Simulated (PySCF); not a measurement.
CH6F3PSi2

```json
{"atom": "F", "x (Å)": "1.1664", "y (Å)": "1.6421", "z (Å)": "-0.7033"}
{"atom": "C", "x (Å)": "1.8529", "y (Å)": "0.6917", "z (Å)": "0.0041"}
{"atom": "F", "x (Å)": "1.8787", "y (Å)": "1.1435", "z (Å)": "1.2883"}
{"atom": "Si", "x (Å)": "0.9398", "y (Å)": "-1.0217", "z (Å)": "-0.1118"}
{"atom": "F", "x (Å)": "1.7624", "y (Å)": "-1.7457", "z (Å)": "-1.3035"}
{"atom": "Si", "x (Å)": "-1.2397", "y (Å)": "-0.6623", "z (Å)": "-0.8152"}
{"atom": "P", "x (Å)": "-2.3401", "y (Å)": "0.4672", "z (Å)": "0.7773"}
{"atom": "H", "x (Å)": "2.8874", "y (Å)": "0.7093", "z (Å)": "-0.3661"}
{"atom": "H", "x (Å)": "1.3816", "y (Å)": "-1.7563", "z (Å)": "1.0666"}
{"atom": "H", "x (Å)": "-1.2650", "y (Å)": "-0.0101", "z (Å)": "-2.1357"}
{"atom": "H", "x (Å)": "-1.9428", "y (Å)": "-1.9452", "z (Å)": "-0.9661"}
{"atom": "H", "x (Å)": "-1.6863", "y (Å)": "1.6679", "z (Å)": "0.5641"}
{"atom": "H", "x (Å)": "-3.3997", "y (Å)": "0.8200", "z (Å)": "-0.0389"}
```

Geometry: GFN2-xTB.

These are results of PBE0/pcSseg-1, SCF density, gas phase, non-relativistic (PySCF), not measurements.

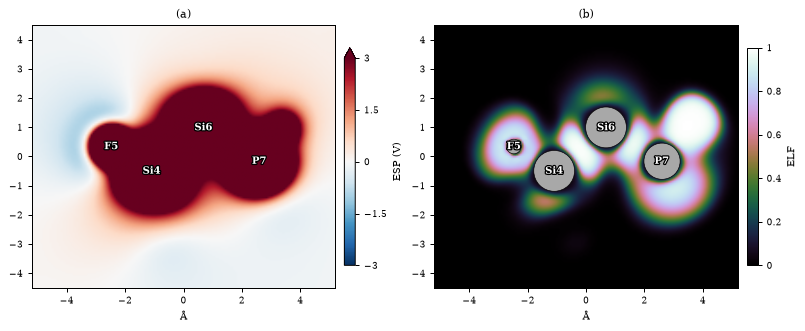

Figure 1. (a) electrostatic potential; (b) electron localisation function on the plane of atoms Si4, Si6 and P7. Grey discs cover the atomic cores in the ELF map.

Q: Describe what can be read from this map.

A:
- The section cuts through Si, F and P sites.
- Si–F (1.62 Å): the ELF peaks at about 0.85 in the valence shell of F, 0.6 Å from its nucleus, and is about 0.50 at the midpoint.
- Si–P (2.24 Å): the ELF peaks at about 0.95 between the atoms (localised, covalent bonding).
- Si–Si (2.32 Å): the ELF peaks at about 1 between the atoms (a covalent bond).
- The ELF also peaks beside P7 and F5, away from the bonds: lone-pair regions.
- In this plane, outside the dense part of the molecule, the potential is most negative (−0.9 V) near F5.

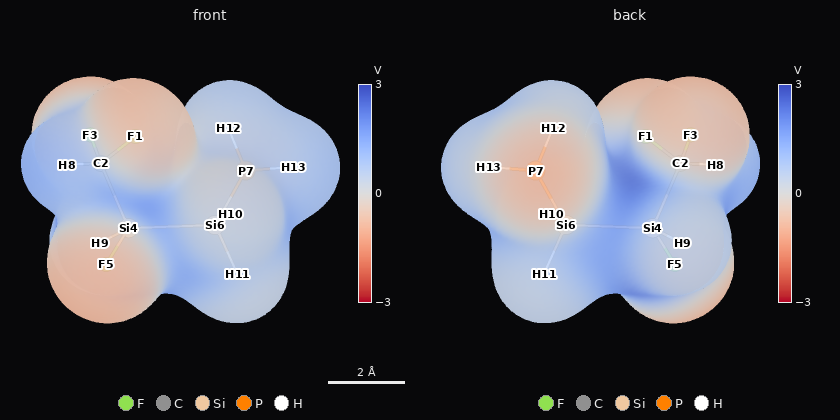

Figure 2. The electrostatic potential painted on the density surface at 0.002 e/bohr³, seen from the front and from behind; red is negative and blue positive.

Q: Describe the electrostatic potential map.

A: The most negative region (about −0.9 V) lies over F5 and P7, the most positive (about +2.1 V) over Si4.

Q: What dipole moment does the calculation give?

A: Its dipole moment is 0.97 D.

Timing: the PBE0/pcSseg-1 NMR shielding run behind this (13 atoms in its input) took 23 s of wall time on one thread of Arm Neoverse V2, with a peak memory of 0.77 GiB. The host was shared with other jobs.
